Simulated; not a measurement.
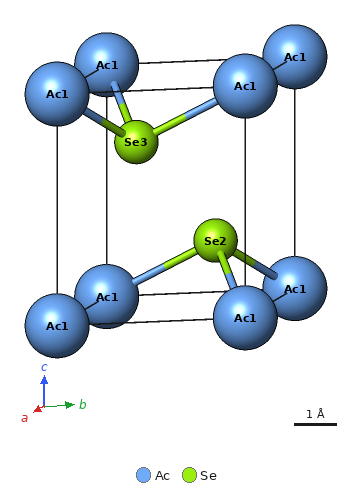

Figure 1. The input geometry (ball-and-stick view of the cell of the calculation, seen slightly off an axis; atoms are numbered from 1 in the order of the input). Near neighbours in the crystal (not all of them lie inside the picture): Ac has 6 Se at 3.07 Å; Se has 3 Ac at 3.07 Å.

**AcSe2: geometry relaxation**

- system: AcSe2 (P-3m1, 3 atoms in the cell)
- method: DFT PBE, scalar-relativistic, plane waves, PAW, no spin polarisation

The structure was built on a prototype by a generator; it need not be a known phase. It belongs to a series of runs on one base structure; here: volume 35.427 Å³/atom. Figures and captions count atoms from 1; the log counts them from 0 in places.

### Input file
```yaml
crystal:
  lattice:
    - [4.6727562407, 0.0, 0.0]
    - [-2.3363781203, 4.0467256101, 0.0]
    - [0.0, 0.0, 5.6205267292]
  atoms:
    - { symbol: Ac, position: [0.0, 0.0, 0.0] }
    - { symbol: Se, position: [0.3333333333, 0.6666666667, 0.2607258647] }
    - { symbol: Se, position: [0.6666666667, 0.3333333333, 0.7392741353] }
basis:
  ecutwfc: 600
  ecutrho_ratio: 5
kpoints:
  mp_grid: { grid: [6, 6, 4] }
hamiltonian:
  xc: pbe
scf:
  occupations: { method: gaussian, width: 0.05 }
output:
  forces: true
  stress: true
  eigenvalues: true
relax:
  f_tol: 0.04
  max_steps: 40
  cell: { stress_tol: 0.4, fix: [volume] }
```

Run on 2 threads of Arm Neoverse V2, 24 GiB of memory available, shared host.

Launched with:
```bash
dft run input.yaml --threads 2 --pin off --max-ram 3072MiB --backend cpu --events-out ev --progress --plain --runs-dir out
```

### Output
```
Engine: dft, aarch64-unknown-linux-gnu
Pseudopotentials: kind: paw
Pseudopotential: Ac, paw, valence charge 21, recommended cutoff 590 eV (normal), Ac.paw
Pseudopotential: Se, paw, valence charge 16, recommended cutoff 420 eV (normal), Se.paw
Functional definition: PBE
  parameter kappa = 0.804
  parameter beta = 0.06672455060314922
  exchange = pbe_x(kappa = kappa, mu = beta*pi^2/3)
  correlation = pbe_c(beta = beta)
Crystal: 3 atoms, lattice volume = 106.281 Å³
Basis set: ecut = 600 eV, 3599 PW (Γ), exchange–correlation on 90×90×108 points (8 copies of the dense FFT grid, shifted against one another)
Bands: 32, of which v1, the nominal top of the filled ones, is band 27 counted from 1 (26 counted from 0)
Symmetry: 12 space group operations
Space group: P-3m1 (ITA 164), of the structure as read, at distance tolerance 4.7e-5 Å
k-points: 24 of 144
Non-local potential: Ac, projectors of the file, l = 0: 3, l = 1: 3, l = 2: 3, l = 3: 3
Non-local potential: Se, projectors of the file, l = 0: 2, l = 1: 2, l = 2: 3, l = 3: 1
PAW form: soft (Blöchl's): semilocal exchange-correlation on the pseudo side does not see the compensation charge
PAW one-centre angular grid: Ac, 590 points (default); XC on 64 Gauss nodes
PAW one-centre angular grid: Se, 590 points (default); XC on 64 Gauss nodes
Initial density: superposition of atomic densities (chi_scale 0.1, normalization cell, long waves kept (reshape's long-wave potential 0.01 eV rms))
Initial wavefunctions: pseudopotential atomic-orbital guess
Functional: x = pbe(κ = 0.804, μ = 0.2195149727645171), c = pbe(β = 0.06672455060314922)
SCF iter   1: F=—  HF=-26981.213226 eV  |F-HF|=—  |Δ(HF+E_count)|=         —  Δρ=7.67e-2  dr2=1.84e1  ethr=3.10e-3  ⟨swp⟩=13.6  Hψ=4463  notcnv=0
preconditioner: auto → LDOS  [metal: Δε(μ)=0.022 eV  Ē_g=5.831 eV  σ=0.050 eV  W_gap=0.24  n_scr=22 (ndim 8)  ℏωp=14.0 eV  f_vac=0.029  D(μ)=3.91/eV (n_scr^D=22)  β→1.0]
SCF iter   2: F=—  HF=-26977.114547 eV  |F-HF|=—  |Δ(HF+E_count)|=    4.10e0  Δρ=4.80e-2  dr2=2.16e0  ethr=3.10e-3  ⟨swp⟩=4.4  Hψ=1898  notcnv=0  defer=25
SCF iter   3: F=—  HF=-26976.830481 eV  |F-HF|=—  |Δ(HF+E_count)|=   2.84e-1  Δρ=2.11e-2  dr2=8.49e-1  ethr=3.10e-3  ⟨swp⟩=5.0  Hψ=1931  notcnv=0  defer=26
SCF iter   4: F=—  HF=-26976.613454 eV  |F-HF|=—  |Δ(HF+E_count)|=   2.17e-1  Δρ=6.64e-3  dr2=7.22e-2  ethr=1.60e-3  ⟨swp⟩=3.9  Hψ=1617  notcnv=0  defer=26
SCF iter   5: F=—  HF=-26976.588012 eV  |F-HF|=—  |Δ(HF+E_count)|=   2.54e-2  Δρ=1.27e-3  dr2=3.01e-3  ethr=1.36e-4  ⟨swp⟩=4.5  Hψ=1548  notcnv=0  defer=26
SCF iter   6: F=—  HF=-26976.587493 eV  |F-HF|=—  |Δ(HF+E_count)|=   5.19e-4  Δρ=4.64e-4  dr2=1.54e-4  ethr=5.68e-6  ⟨swp⟩=2.0  Hψ=1399  notcnv=0  defer=26
SCF iter   7: F=—  HF=-26976.587580 eV  |F-HF|=—  |Δ(HF+E_count)|=   8.65e-5  Δρ=1.06e-4  dr2=2.57e-5  ethr=2.91e-7  ⟨swp⟩=2.0  Hψ=1260  notcnv=0  defer=26
SCF iter   8: F=—  HF=-26976.587601 eV  |F-HF|=—  |Δ(HF+E_count)|=   2.13e-5  Δρ=2.84e-5  dr2=1.94e-6  ethr=4.85e-8  ⟨swp⟩=2.0  Hψ=944  notcnv=0  defer=26
SCF iter   9: F=-26976.587602 eV  HF=-26976.587602 eV  |F-HF|=1.62e-8  |Δ(HF+E_count)|=   5.80e-7  Δρ=5.57e-6  dr2=5.04e-8  ethr=1.89e-10  ⟨swp⟩=15.3  Hψ=5153  notcnv=0
SCF 1 converged in 9 iterations: F = -26976.587602 eV  dr2 = 5.04e-8
  greatest PAW one-centre occupation: 1.000 electrons in one spin orbital (limit 2), on the Se atom at site 2 (counted from 0), in its partial waves of l = 2
relax step   1: F+E_penalty+E_count = -26976.58760172 eV  Δ(F+E_penalty+E_count) = +0.000e0 eV  max|allowed force component| = 1.921e-1 eV/Å  Δτ_max = 0.0000 Å  P = +1.389 GPa  Ω = 106.281 Å³  fix = [volume]  reactions: volume +1.389 GPa  (9 SCF iters, dr2 threshold 1.00e-7 eV, accepted)
Initial density: handed on by an earlier stage of this run
Initial wavefunctions: those handed on with the density
iter 1 solved again at ethr=2.27e-5 eV; its pass at ethr=3.10e-3 eV (dr2=1.20e-2 eV) is discarded
SCF iter   1: F=—  HF=-26976.607450 eV  |F-HF|=—  |Δ(HF+E_count)|=         —  Δρ=4.09e-3  dr2=1.22e-2  ethr=2.27e-5  ⟨swp⟩=2.0  Hψ=5151  notcnv=0
preconditioner: auto → LDOS  [insulator: Δε(μ)=0.060 eV  Ē_g=10.965 eV  σ=0.050 eV  W_gap=0.53  n_scr=22 (ndim 8)  ℏωp=16.5 eV  f_vac=0.106  D(μ)=4.28/eV (n_scr^D=28)  ε∞_Penn≈3.3  β→1.0]
SCF iter   2: F=—  HF=-26976.605112 eV  |F-HF|=—  |Δ(HF+E_count)|=   2.34e-3  Δρ=2.32e-3  dr2=7.77e-3  ethr=2.27e-5  ⟨swp⟩=2.0  Hψ=1416  notcnv=0
SCF iter   3: F=—  HF=-26976.602696 eV  |F-HF|=—  |Δ(HF+E_count)|=   2.42e-3  Δρ=2.42e-4  dr2=7.47e-5  ethr=1.47e-5  ⟨swp⟩=2.0  Hψ=1052  notcnv=0
SCF iter   4: F=—  HF=-26976.602749 eV  |F-HF|=—  |Δ(HF+E_count)|=   5.32e-5  Δρ=7.15e-5  dr2=8.37e-6  ethr=1.41e-7  ⟨swp⟩=2.3  Hψ=1124  notcnv=0
SCF iter   5: F=-26976.602749 eV  HF=-26976.602749 eV  |F-HF|=7.23e-8  |Δ(HF+E_count)|=   8.29e-7  Δρ=1.54e-5  dr2=2.29e-7  ethr=5.66e-10  ⟨swp⟩=7.5  Hψ=4173  notcnv=0
SCF 2 converged in 5 iterations: F = -26976.602749 eV  dr2 = 2.29e-7
relax step   2: F+E_penalty+E_count = -26976.60274854 eV  Δ(F+E_penalty+E_count) = -1.515e-2 eV  max|allowed force component| = 6.081e-2 eV/Å  Δτ_max = 0.0532 Å  P = +0.238 GPa  Ω = 106.281 Å³  energy of the carried Pulay correction = +5.204e-19 eV  fix = [volume]  reactions: volume +0.238 GPa  (5 SCF iters, dr2 threshold 3.00e-7 eV, accepted)
Basis set: ecut = 600 eV, 3585 PW (Γ), exchange–correlation on 90×90×108 points (8 copies of the dense FFT grid, shifted against one another)
iter 1 solved again at ethr=2.91e-6 eV; its pass at ethr=3.10e-3 eV (dr2=1.54e-3 eV) is discarded
SCF iter   1: F=—  HF=-26976.606375 eV  |F-HF|=—  |Δ(HF+E_count)|=         —  Δρ=1.19e-3  dr2=1.58e-3  ethr=2.91e-6  ⟨swp⟩=2.4  Hψ=5409  notcnv=0
preconditioner: auto → LDOS  [insulator: Δε(μ)=0.057 eV  Ē_g=10.955 eV  σ=0.050 eV  W_gap=0.50  n_scr=22 (ndim 8)  ℏωp=16.5 eV  f_vac=0.107  D(μ)=4.29/eV (n_scr^D=28)  ε∞_Penn≈3.3  β→1.0]
SCF iter   2: F=—  HF=-26976.606293 eV  |F-HF|=—  |Δ(HF+E_count)|=   8.15e-5  Δρ=7.78e-4  dr2=1.03e-3  ethr=2.91e-6  ⟨swp⟩=2.0  Hψ=1381  notcnv=0
SCF iter   3: F=—  HF=-26976.606005 eV  |F-HF|=—  |Δ(HF+E_count)|=   2.88e-4  Δρ=8.20e-5  dr2=8.40e-6  ethr=1.93e-6  ⟨swp⟩=2.0  Hψ=955  notcnv=0
SCF iter   4: F=—  HF=-26976.606029 eV  |F-HF|=—  |Δ(HF+E_count)|=   2.41e-5  Δρ=1.79e-5  dr2=2.74e-7  ethr=1.58e-8  ⟨swp⟩=2.0  Hψ=1049  notcnv=0
SCF iter   5: F=-26976.606029 eV  HF=-26976.606029 eV  |F-HF|=1.16e-9  |Δ(HF+E_count)|=   2.44e-7  Δρ=4.68e-6  dr2=1.65e-8  ethr=4.36e-10  ⟨swp⟩=7.9  Hψ=3770  notcnv=0
SCF 3 converged in 5 iterations: F = -26976.606029 eV  dr2 = 1.65e-8
relax step   3: F+E_penalty+E_count = -26976.60602946 eV  Δ(F+E_penalty+E_count) = -3.281e-3 eV  max|allowed force component| = 2.084e-2 eV/Å  Δτ_max = 0.0122 Å  P = +0.216 GPa  Ω = 106.281 Å³  energy of the carried Pulay correction = +1.041e-18 eV  fix = [volume]  reactions: volume +0.216 GPa  (5 SCF iters, dr2 threshold 2.31e-7 eV, accepted)
Basis set: ecut = 600 eV, 3585 PW (Γ), exchange–correlation on 90×90×100 points (8 copies of the dense FFT grid, shifted against one another)
Initial wavefunctions: pseudopotential atomic-orbital guess (no wavefunctions were taken with the density)
iter 1 solved again at ethr=8.16e-8 eV; its pass at ethr=3.10e-3 eV (dr2=4.33e-5 eV) is discarded
SCF iter   1: F=—  HF=-26976.605470 eV  |F-HF|=—  |Δ(HF+E_count)|=         —  Δρ=1.02e-4  dr2=1.71e-7  ethr=8.16e-8  ⟨swp⟩=4.8  Hψ=6901  notcnv=0
preconditioner: auto → LDOS  [metal: Δε(μ)=0.056 eV  Ē_g=10.956 eV  σ=0.050 eV  W_gap=0.49  n_scr=22 (ndim 8)  ℏωp=16.5 eV  f_vac=0.106  D(μ)=4.31/eV (n_scr^D=28)  β→1.0]
SCF iter   2: F=—  HF=-26976.606036 eV  |F-HF|=—  |Δ(HF+E_count)|=   5.66e-4  Δρ=2.44e-6  dr2=9.23e-9  ethr=3.23e-10  ⟨swp⟩=2.3  Hψ=1326  notcnv=0
SCF iter   3: F=-26976.606036 eV  HF=-26976.606036 eV  |F-HF|=4.76e-9  |Δ(HF+E_count)|=   8.16e-9  Δρ=9.74e-7  dr2=1.62e-9  ethr=3.62e-12  ⟨swp⟩=9.4  Hψ=4087  notcnv=0
SCF 4 converged in 3 iterations: F = -26976.606036 eV  dr2 = 1.62e-9
relax step   4: F+E_penalty+E_count = -26976.60603587 eV  Δ(F+E_penalty+E_count) = -6.413e-6 eV  max|allowed force component| = 2.078e-2 eV/Å  Δτ_max = 0.0000 Å  P = +0.216 GPa  Ω = 106.281 Å³  fix = [volume]  reactions: volume +0.216 GPa  stress off target by 1.38e-1 GPa on what of the cell is left free  SCF on the basis re-selected at this cell (its energy is not comparable with the rows above)  (3 SCF iters)
```

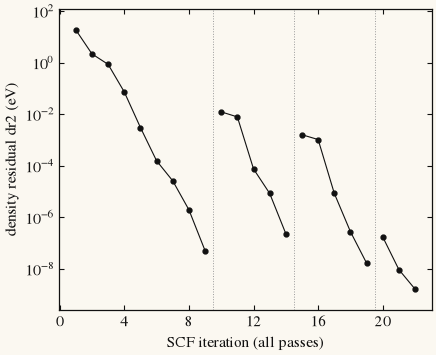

Figure 2. Convergence of the self-consistent field: density residual dr2 against the SCF iteration. The dotted lines part the SCF passes of the relaxation: geometry steps, rejected trials and re-solves on a re-selected basis. The passes take 9, 5, 5 and 3 iterations.

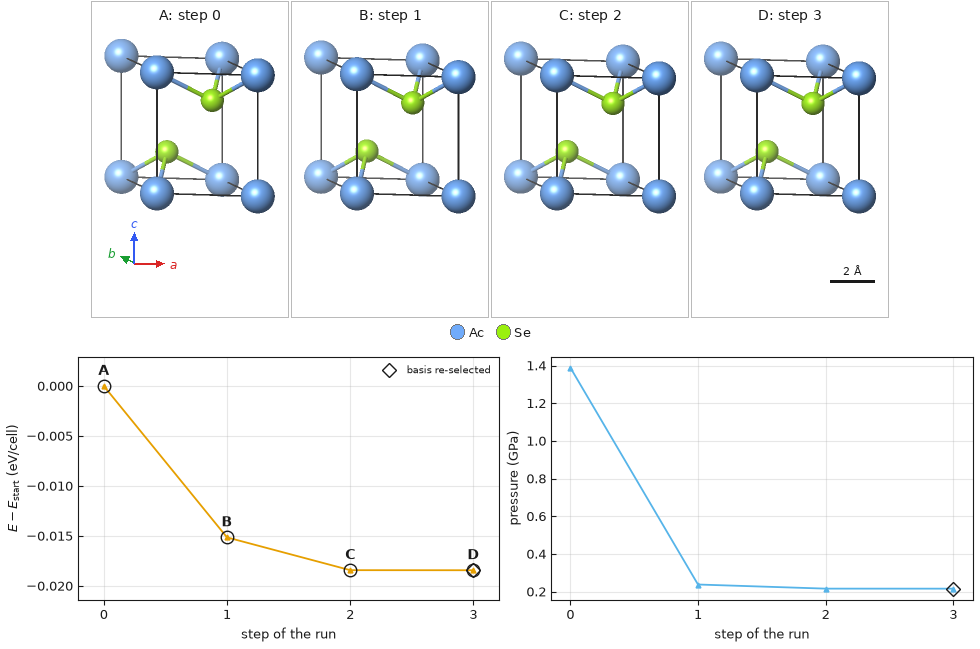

Figure 3. Frames of the relaxation (ball-and-stick view of the cell of the calculation, seen slightly off an axis) above the curves, on which the letters mark them (the first geometry is step 0 here and step 1 in the log).

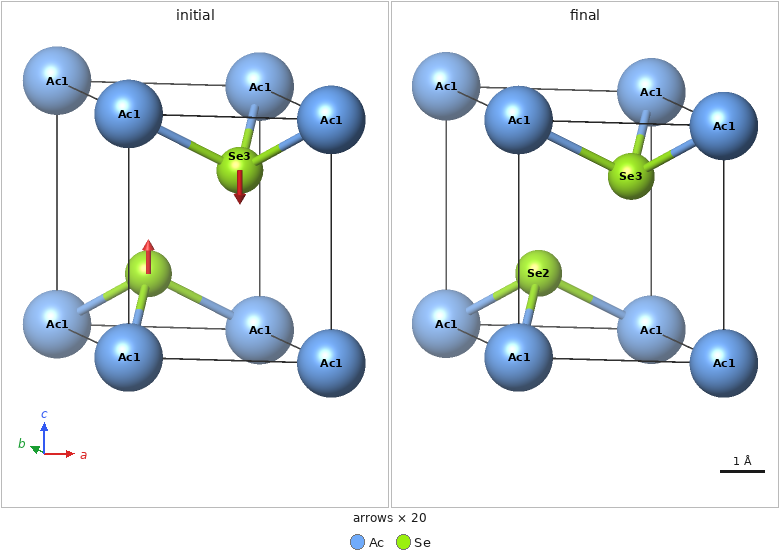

Figure 4. Before (left) and after (right) the relaxation, at one scale (ball-and-stick view of the cell of the calculation, seen slightly off an axis). The red arrows give the displacements (without the part carried along by the change of the cell), magnified 20 times. Over 2 geometry steps the energy falls by 18.4 meV per cell of the calculation. The largest force component goes from 0.19 to 0.021 eV/Å. The pressure goes from 1.39 to 0.22 GPa. The largest moves relative to the cell, 0.040 Å, are those of Se2 and Se3. Ac stays in place. The drawn cell changes at constant volume: a = b 4.673 → 4.732 Å (+1.3 %), c 5.621 → 5.480 Å (−2.5 %). Distances before and after: Ac1–Se2 3.070 → 3.102 Å. The space group stays P-3m1 (No. 164). A last SCF at the same geometry on a re-selected plane-wave basis shifts the energy by next to nothing (0.0 meV per cell of the calculation). (Atoms are counted from 1 in the order of the input.)

```
basis re-selected at this cell: Δ(F+E_penalty+E_count) = -6.413e-6 eV, ΔP = -0.000 GPa vs the last step (what re-selecting the basis moved, of the pressure what is left beyond the Pulay correction that the steps carried, after the strain that the cell walked since its last selection, with what the two solves' SCF thresholds leave and, on support functions, any second-order correction that the steps lacked; it is no measure of the basis error at this ecutwfc). The dense FFT grid was sized anew with the basis: this SCF ran on 45×45×50 points, the steps before it on 45×45×54, so part of this shift can come from that change (see relax.cell in the input reference). This SCF's stress stands 1.38e-1 GPa from its target on what of the cell is left free (relax.cell.stress_tol is 4.00e-1 GPa) and its largest allowed force component is 2.08e-2 eV/Å (relax.f_tol is 4.00e-2 eV/Å): within both
SCF converged after 3 iterations
Free energy (F): -26976.606036 eV
Harris-Foulkes:  -26976.606036 eV  (|F-HF|=4.76e-9)
Internal energy: -26976.600643 eV  (E = F + TS)
E sigma→0 (E₀):  -26976.603339 eV
Entropy (-TS):   -0.005393 eV (-1.798 meV/atom)
Fermi energy:    7.318911 eV
--- Per-component energies (eV) ---
  E_band       = -1477.632943
  E_kinetic    = 633.242358
  E_local      = -8876.470442  (includes V_loc(G=0)·N_el)
  E_nonlocal   = -561.125263
  E_hartree    = 3871.882298
  E_xc         = -826.239466
  E_vxc        = -418.522121  (∫ρ·V_xc dr)
  E_paw        = -15473.205073  (= ΣΔE_a)
  E_vpaw       = 1.475056  (= ΣTr[D̂ρ^β])
  E_aug_tail   = 0.000574  (compensation charges beyond the density's cutoff)
  E_ewald      = -5744.685629
  E_smearing   = -0.005393  (= −TS)
  E_closure    = -0.000000  (closes the sum)
  Σ components = -26976.606036   (vs F -26976.606036, Δ=0.00e0)
--- Forces (eV/Å), atoms counted from 1 ---
  atom   1  Ac    -0.00000000     0.00000000     0.00000000
  atom   2  Se    -0.00000000    -0.00000000    -0.02077522
  atom   3  Se     0.00000000     0.00000000     0.02077522
  max |Σ_I F_I| component: 1.16e-18 eV/Å
--- Stress (GPa, compression-positive) ---
        0.284475      -0.000000       0.000000
       -0.000000       0.284475       0.000000
        0.000000       0.000000       0.078209
  P = ⅓ Tr σ = 0.2157 GPa (2.157 kbar)
--- Band table (eV; the first three rows and the last of 24) ---
  k-point 0: bands = ["-66.0037", "-65.9843", "-65.9843", "-65.9502", "-65.9502", "-38.8409", "-38.8407", "-38.8272", "-38.8272", "-38.8267", "-38.8267", "-38.7815", "-38.7815", "-38.7814", "-38.7814", "-26.7737", "-6.8577", "-6.4491", "-6.4491", "-4.3732", "-3.0848", "4.7896", "5.3041", "5.3041", "7.2094", "7.2094", "7.7693", "10.4505", "11.1238", "11.1238", "11.8948", "12.5482"]
  k-point 1: bands = ["-66.0037", "-65.9843", "-65.9843", "-65.9502", "-65.9502", "-38.8409", "-38.8407", "-38.8271", "-38.8271", "-38.8267", "-38.8267", "-38.7815", "-38.7815", "-38.7814", "-38.7814", "-26.7736", "-6.9002", "-6.4478", "-6.4478", "-4.1984", "-3.2410", "5.0811", "5.4164", "5.4164", "6.9680", "6.9680", "7.0268", "10.8622", "10.8622", "10.9589", "12.3918", "13.2038"]
  k-point 2: bands = ["-66.0037", "-65.9843", "-65.9843", "-65.9502", "-65.9502", "-38.8409", "-38.8408", "-38.8270", "-38.8270", "-38.8268", "-38.8268", "-38.7815", "-38.7815", "-38.7814", "-38.7814", "-26.7734", "-6.9406", "-6.4465", "-6.4465", "-3.9340", "-3.4889", "5.5639", "5.5639", "5.7766", "6.0174", "6.7041", "6.7041", "10.6408", "10.6408", "11.4937", "12.7918", "13.6867"]
  k-point 23: bands = ["-66.0036", "-65.9843", "-65.9843", "-65.9502", "-65.9502", "-38.8408", "-38.8408", "-38.8271", "-38.8269", "-38.8269", "-38.8268", "-38.7815", "-38.7814", "-38.7814", "-38.7814", "-26.7637", "-6.8838", "-6.8838", "-6.6296", "-3.4864", "-3.4864", "5.3676", "5.3676", "5.7865", "6.2687", "7.0194", "7.0194", "11.7036", "11.9884", "11.9884", "12.5743", "13.2997"]
--- Relaxed structure (3 steps of the walk, 3 accepted, 1 SCFs on fresh bases) ---
  F+E_penalty+E_count = -26976.60603587 eV   max|allowed force component| = 2.078e-2 eV/Å   (the final SCF, on the basis selected at the relaxed cell)
  cell:  # Å, volume = 106.2806 Å³
    - [4.732099981211754, -2.923425367836192e-11, -1.2665948530877008e-32]
    - [-2.3660499905805596, 4.098118796991861, -1.5647296320156803e-33]
    - [-1.5234970240702366e-32, -1.0969178573305707e-32, 5.480440233533344]
  atoms:
    - { symbol: Ac, position: [3.6459456963805665e-35, -2.6440168748543776e-36, 0.0] }
    - { symbol: Se, position: [0.33333333333333326, 0.6666666666666666, 0.26802995028579363] }
    - { symbol: Se, position: [0.6666666666666666, 0.3333333333333333, 0.7319700497142063] }
```

### Trajectory as extended XYZ (Å, eV, eV/Å), 4 frames, from step=1 to step=4
```
3
Lattice="4.6728 0.0000 0.0000 -2.3364 4.0467 0.0000 0.0000 0.0000 5.6205" Properties=species:S:1:pos:R:3:forces:R:3 step=1 energy=-26976.58760 pressure_GPa=1.39
Ac    0.0000    0.0000    0.0000    0.0000   0.0000   0.0000
Se    0.0000    2.6978    1.4654    0.0000   0.0000   0.1921
Se    2.3364    1.3489    4.1551    0.0000   0.0000  -0.1921
3
Lattice="4.7083 0.0000 0.0000 -2.3542 4.0775 0.0000 0.0000 0.0000 5.5359" Properties=species:S:1:pos:R:3:forces:R:3 step=2 energy=-26976.60275 pressure_GPa=0.24
Ac    0.0000    0.0000    0.0000    0.0000   0.0000   0.0000
Se    0.0000    2.7184    1.4958    0.0000   0.0000  -0.0608
Se    2.3542    1.3592    4.0402    0.0000   0.0000   0.0608
3
Lattice="4.7321 0.0000 0.0000 -2.3660 4.0981 0.0000 0.0000 0.0000 5.4804" Properties=species:S:1:pos:R:3:forces:R:3 step=3 energy=-26976.60603 pressure_GPa=0.22
Ac    0.0000    0.0000    0.0000    0.0000   0.0000   0.0000
Se    0.0000    2.7321    1.4689    0.0000   0.0000  -0.0208
Se    2.3660    1.3660    4.0115    0.0000   0.0000   0.0208
3
Lattice="4.7321 0.0000 0.0000 -2.3660 4.0981 0.0000 0.0000 0.0000 5.4804" Properties=species:S:1:pos:R:3:forces:R:3 step=4 energy=-26976.60604 pressure_GPa=0.22
Ac    0.0000    0.0000    0.0000    0.0000   0.0000   0.0000
Se    0.0000    2.7321    1.4689    0.0000   0.0000  -0.0208
Se    2.3660    1.3660    4.0115    0.0000   0.0000   0.0208
```

### Summary

```csv
quantity,value
outcome,converged
space group (tolerance 0.01 Å),P-3m1 (164)
electrons treated,53
free energy,−26976.6060 eV
Fermi energy,7.319 eV
gap on the k-point mesh,none (metallic)
pressure,0.22 GPa
final volume,106.28 Å³
largest force (length of the vector) at the end,0.021 eV/Å
final cell,"a = 4.732 Å, b = 4.732 Å, c = 5.480 Å, α = 90.00°, β = 90.00°, γ = 120.00°"
wall time,18 s (CPU time 34 s)
peak memory,0.66 GiB
```

Spin–orbit coupling is left out, which matters for Ac.
